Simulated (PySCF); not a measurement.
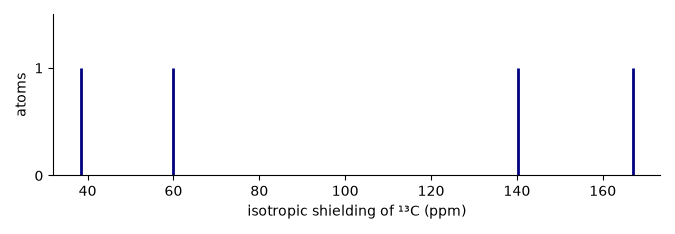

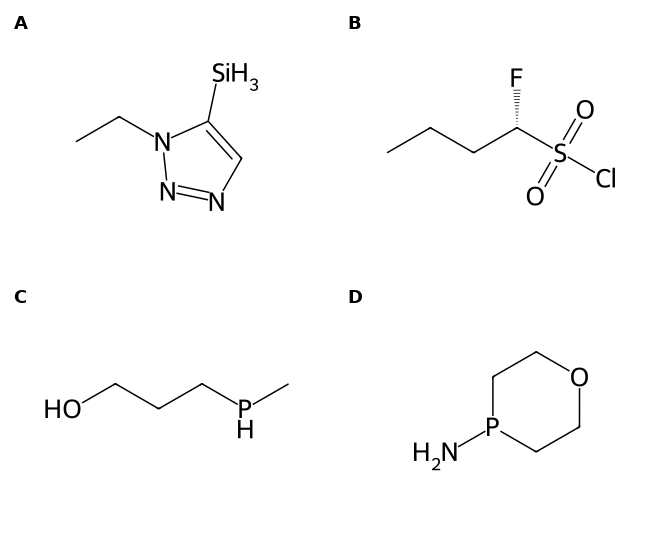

The sticks are computed shieldings of one of the molecules, for one fixed geometry (GFN2-xTB) with near-equal lines merged to their mean. Low shielding means a high chemical shift. Method: GIAO PBE0/pcSseg-1 NMR shielding, non-relativistic, gas phase (PySCF 2.14.0).

**Which molecule gives this pattern?**

A, `CCn1nncc1[SiH3]`. Its 4 C atoms give lines at 38.4, 59.9, 140.3, 167.0 ppm.

The geometry is semi-empirical. Around P, Si such bond lengths and angles can be off by a tenth of an ångström or more and by several degrees, and values that hang on the shape move with them.

Timing: 4 timed runs behind this (PBE0/pcSseg-1 NMR shielding; inputs of 17 atoms) took 68 s to 1.9 min of wall time each, on one thread (processor not recorded).
